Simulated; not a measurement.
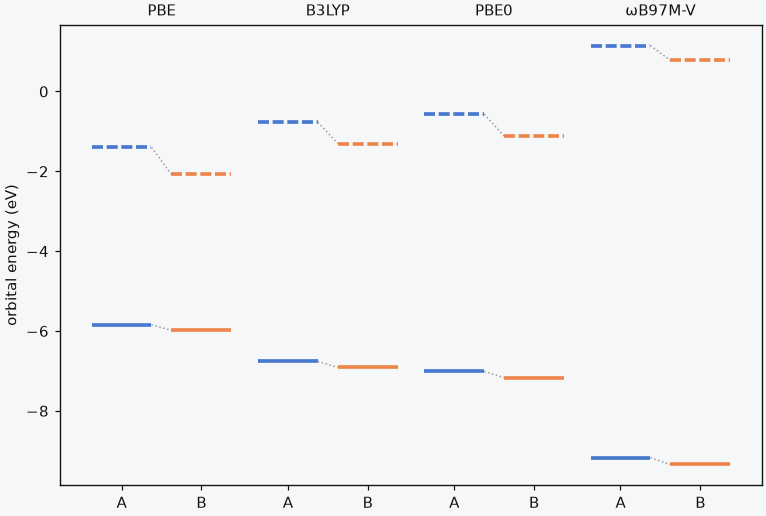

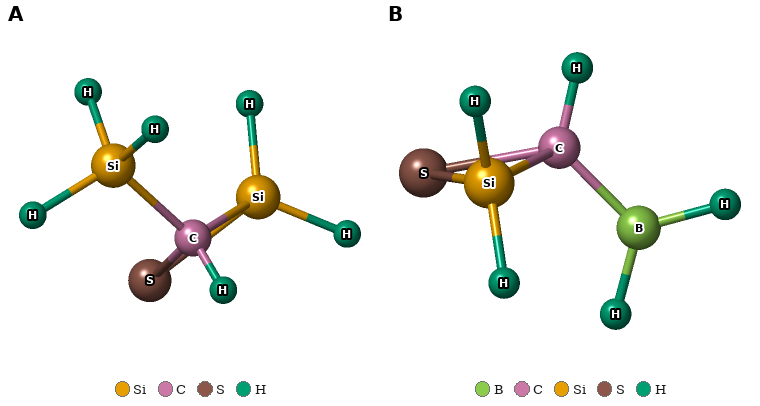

One change: A, CH₆SSi₂ (SMILES [SiH3][C@@H]1[SiH2]S1), becomes B, CH₅BSSi (SMILES B[C@@H]1[SiH2]S1). SiH₃ on C is replaced by BH₂. HOMO (solid) and LUMO (dashed) computed in def2-TZVPP at PBE0-D4/def2-TZVP geometries, both minima by their frequencies, gas phase. Empty levels above zero depend strongly on the basis.

Q: What does the change do to HOMO and LUMO?

A: PBE: the HOMO falls by 0.14 eV, the LUMO falls by 0.68 eV, and the separation goes from 4.44 to 3.91 eV. B3LYP: the HOMO falls by 0.15 eV, the LUMO falls by 0.53 eV, and the separation goes from 5.99 to 5.61 eV. PBE0: the HOMO falls by 0.15 eV, the LUMO falls by 0.55 eV, and the separation goes from 6.45 to 6.05 eV. ωB97M-V: the HOMO falls by 0.17 eV, the LUMO falls by 0.37 eV, and the separation goes from 10.32 to 10.12 eV.

Q: Do the functionals agree on the effect?

A: They agree on the direction for both levels; the HOMO shift lies between −0.17 and −0.14 eV and the LUMO shift between −0.68 and −0.37 eV, while the separations themselves differ by up to 6.2 eV between functionals.
